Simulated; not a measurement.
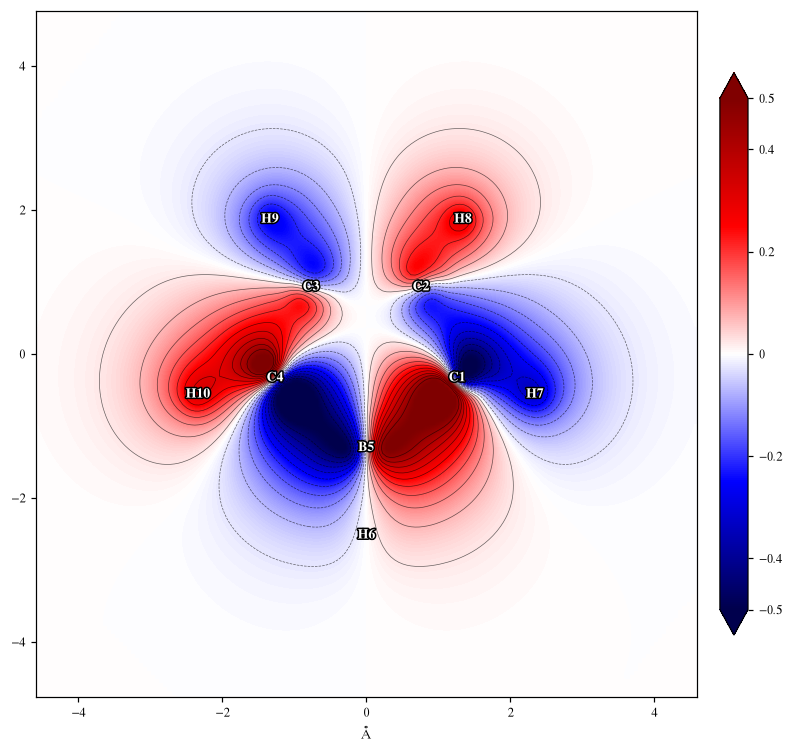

Figure 1: C4H5B. The HOMO−1 on the molecular plane (values in Å⁻³ᐟ²; the overall sign is arbitrary).

Geometry: BLYP-D3(BJ)/def2-SVP.

The calculation used isolated molecule in a Gaussian basis; Kohn-Sham density functional theory, functional PBE0.

```xyz
10

C    -0.4535   -0.5569   -1.0075
C    -1.5211   -1.2129   -0.4829
C    -2.6229   -1.4173   -1.5215
C    -2.2779   -0.8950   -2.7272
B    -0.8234   -0.2746   -2.5314
H    -0.1450    0.2888   -3.3619
H     0.4486   -0.3073   -0.4329
H    -1.6307   -1.5742    0.5529
H    -3.5643   -1.9330   -1.2700
H    -2.9257   -0.9325   -3.6133
```

Question: Describe this orbital and give its energy.

Answer: By Hirshfeld shares it lies mainly on B5 (about 25 %), C1 (about 25 %) and C4 (about 25 %); it is symmetric in the molecular plane (an in-plane orbital: σ, lone-pair or in-plane π type). Its energy is −9.12 eV.

Time and hardware: the run behind this (10 atoms in its input) took 12 s (wall time) on 2 threads of Intel Xeon at 2.5 GHz (Skylake/Cascade Lake). The host was shared, so the time is rough. The program was a development build.
